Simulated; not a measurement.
**Geometry relaxation of CH10AsNSi (part 3 of 3)**

The same run, continued: CH10AsNSi; RKS PBE0-D4/def2-TZVP. The geometry is a transition state displaced along its imaginary mode. The reaction was set up to form Si1–As7 and C2–H6 and to break Si1–C2 and H6–As7 (atoms counted from 1 in the order of the input); sticks are drawn by distance alone.

Geometry of the input (Å):
```
Si -0.0820  0.4840  -0.6546
C  0.1513  -1.2772  0.7781
H  1.4410  0.5528  -0.6364
H  -1.5833  0.3034  -0.4427
N  -0.1536  0.0820  -2.3224
H  0.0764  -0.2400  0.9023
As -0.0815  2.0691  1.3584
H  1.1235  -1.4967  1.2072
H  0.1235  -1.7979  -0.2286
H  -0.7077  -1.6439  1.3328
H  -1.0173  -0.0603  -2.8320
H  0.6508  0.0874  -2.9367
H  1.1340  1.5622  2.1602
H  -1.0750  1.3752  2.3143
```

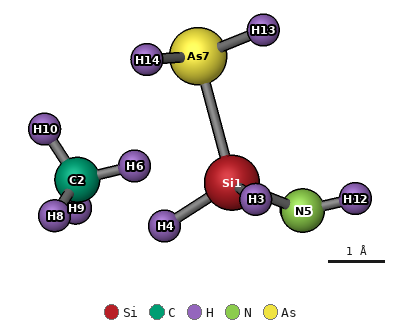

**Figure 1.** The geometry at step 89 of the log (ball-and-stick view, seen at a tilt; atoms are numbered from 1 in the order of the input).

## Results in brief

```tsv
quantity	value
outcome	converged
total energy	−71397.5033 eV
mean-field energy	−71397.2814 eV
dispersion energy	−0.2219 eV
SCF solution under orbital rotations	stable
largest force (length of the vector) at the end	0.003 eV/Å
dipole moment	1.27 D
hardware	8 threads of Arm Neoverse V1, 23 GiB of memory available, shared host
wall time	3.7 min (CPU time 26 min)
peak memory	0.65 GiB
```
